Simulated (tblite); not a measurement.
# Polarizability calculation of CH6FSi2 (charge −1)

The run: polarizability calculation of CH6FSi2, charge −1, SMILES F[SiH-]C[SiH3]. Method and program: GFN1-xTB, R-SCC (tblite 0.8.0).

The geometry comes from this level: GFN2-xTB.

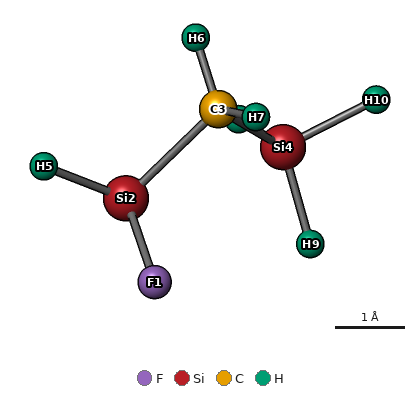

Figure 1. The structure (ball-and-stick view, seen at an oblique angle; atoms are numbered from 1 in the order of the input). Bond lengths as drawn: C–H 1.09 Å, C–Si 1.87 to 1.92 Å, F–Si 1.71 Å and H–Si 1.47 to 1.53 Å.

### Input (job.py)
```python
"""GFN1-xTB finite-field polarizability"""
import json
import numpy as np
from tblite.interface import Calculator
from tblite.library import ffi
from tblite.interface import symbols_to_numbers

symbols = list(map(str, np.loadtxt("geom.xyz", skiprows=2, usecols=0, dtype=str, ndmin=1)))
numbers = np.array(symbols_to_numbers(symbols))
positions = np.loadtxt("geom.xyz", skiprows=2, usecols=(1, 2, 3), ndmin=2) / 0.529177210903

def dipole(field):
    calc = Calculator("GFN1-xTB", numbers, positions, charge=-1, uhf=0)
    calc.set("verbosity", 0)
    calc.set("accuracy", 0.01)
    calc.add("electric-field", ffi.new("double[3]", list(field)))
    return calc.singlepoint()

F = 0.001  # field step, atomic units
wfn = dipole([0.0, 0.0, 0.0])
alpha = np.array([(dipole(F * v).get('dipole') - dipole(-F * v).get('dipole')) / (2 * F) for v in np.eye(3)])
print(f"E = {wfn.get('energy'):.8f} Eh")
print("polarizability tensor (bohr^3)")
for row in alpha:
    print("".join(f"{v:12.4f}" for v in row))
w = np.linalg.eigvalsh((alpha + alpha.T) / 2)
print("principal values", np.round(w, 3), " isotropic %.3f" % w.mean())
out = {k: np.asarray(wfn.get(k)).tolist() for k in ("energy", "gradient", "charges", "dipole", "orbital-energies", "orbital-occupations")}
out.update(symbols=symbols, positions=(positions * 0.529177210903).tolist(), alpha=alpha.tolist())
json.dump(out, open("results.json", "w"))
```

### File geom.xyz
```
10
start geometry
F     -2.167010     1.169060    -0.153950
Si    -1.048230     0.281260    -1.086110
C      0.548440     0.671300    -0.086720
Si     0.391820    -1.027490     0.676910
H     -1.001520     1.319400    -2.193280
H      1.452570     0.765210    -0.693560
H      0.534920     1.491070     0.635240
H      0.677390    -2.111480    -0.276300
H     -0.839230    -1.284800     1.429560
H      1.450860    -1.273530     1.748210
```

Command:
```bash
python job.py
```

### The program's output
```
E = -14.45436721 Eh
polarizability tensor (bohr^3)
     74.8947     -7.8723     10.9457
     -7.8726     60.0211     -9.7782
     10.9460     -9.7777     83.4911
principal values [55.518 67.504 95.385]  isotropic 72.802
```

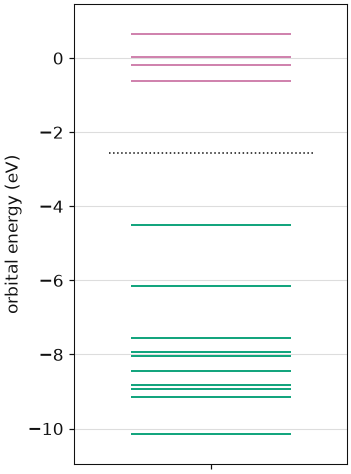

Figure 2. Orbital energies near the frontier; the dotted line parts filled from empty levels, and levels within 0.02 eV of each other stand side by side. Highest filled −4.51 eV, lowest empty −0.62 eV, 3.89 eV apart.

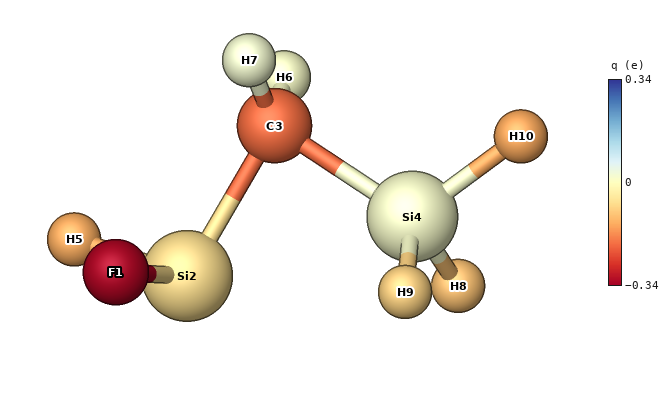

Figure 3. Mulliken charges, as the colour of each atom (ball-and-stick view, seen at a tilt; atoms are numbered from 1 in the order of the input). By element: F −0.33, Si −0.06 to +0.01, C −0.20 and H −0.14 to +0.02 e.

### Summary

```json
{"quantity": "outcome", "value": "converged"}
{"quantity": "total energy", "value": "−14.454367 hartree"}
{"quantity": "basis functions", "value": "38"}
{"quantity": "largest force", "value": "1.326 eV/Å"}
{"quantity": "HOMO", "value": "−4.51 eV"}
{"quantity": "LUMO", "value": "−0.62 eV"}
{"quantity": "hardware", "value": "1 thread of Intel Xeon @ 2.50GHz (Skylake/Cascade Lake), 189 GiB of memory available, shared host"}
{"quantity": "peak memory", "value": "0.068 GiB"}
```

The tblite run behind this (10 atoms in its input) took 0.43 s (wall time) on one thread of Intel Xeon at 2.5 GHz (Skylake/Cascade Lake). The machine was shared with other jobs, which can slow a run.
